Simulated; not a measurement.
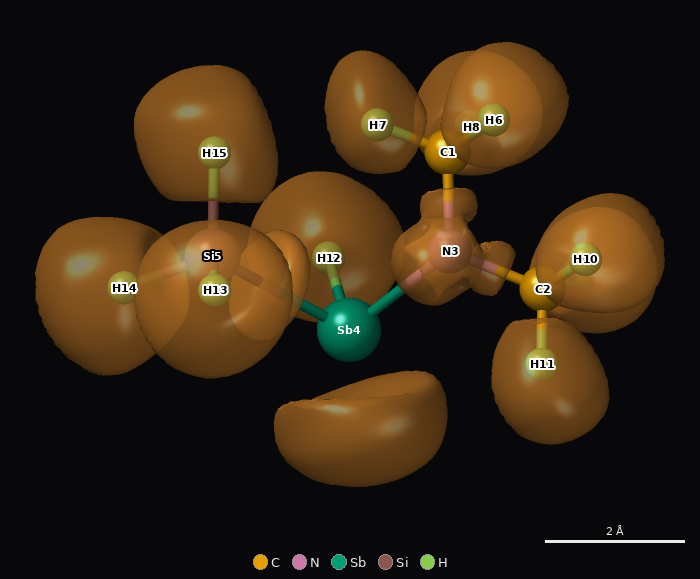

C₂H₁₀NSbSi (SMILES C[N](C)[SbH][SiH3]). Isosurface of the ELF at 0.75 (orange), seen across its widest extent. Only the valence region is drawn (cores and ρ < 0.01 e/Å³ removed).

Geometry: PBE0-D4/def2-SVP; core potentials replace the inner electrons of Sb.

All numbers below come from an electronic-structure code, isolated molecule in a Gaussian basis; Kohn-Sham density functional theory, functional PBE0.

```yaml
atoms:
  - { symbol: C, position_ang: [0.6524, 2.3496, 0.8858] }
  - { symbol: C, position_ang: [2.5475, 1.8273, -0.4956] }
  - { symbol: N, position_ang: [1.1087, 1.8770, -0.3951] }
  - { symbol: Sb, position_ang: [0.1309, 2.4971, -2.1060] }
  - { symbol: Si, position_ang: [-2.1512, 1.4781, -1.4406] }
  - { symbol: H, position_ang: [1.0903, 1.7308, 1.6918] }
  - { symbol: H, position_ang: [-0.4412, 2.2680, 0.9733] }
  - { symbol: H, position_ang: [0.9270, 3.4062, 1.1011] }
  - { symbol: H, position_ang: [3.0499, 2.8085, -0.3460] }
  - { symbol: H, position_ang: [2.9540, 1.1396, 0.2697] }
  - { symbol: H, position_ang: [2.8605, 1.4390, -1.4774] }
  - { symbol: H, position_ang: [-0.3718, 4.0590, -1.5481] }
  - { symbol: H, position_ang: [-2.0703, -0.0092, -1.5622] }
  - { symbol: H, position_ang: [-3.1860, 1.9816, -2.3977] }
  - { symbol: H, position_ang: [-2.5783, 1.8264, -0.0507] }
```

> Identify the bonds, lone pairs and shells in this picture.

The ELF exceeds this value in one region between bonded Sb–Si atoms (shared pairs), ten regions around hydrogen nuclei, one region on N in which the atom's valence shell and bonds are merged and one lobe on Sb, pointing away from the bonds (lone pairs).

Values along some short contacts:
C–N (1.44 Å): the ELF peaks at about 0.95 between the atoms, as expected for a covalent bond. Sb–N (2.07 Å): the ELF peaks at about 0.85 in the valence shell of N, 0.7 Å from its nucleus, and drops to about 0.15 between the two atoms.

The run behind this (15 atoms in its input) took 9.6 s (wall time) on 2 threads of Arm Neoverse V2. The command was `dft run input.yaml --threads 2 --pin off --max-ram 6090MiB --events-out events.jsonl --progress --plain --runs-dir runs`. The host was shared, so the time is rough. The program was a development build.
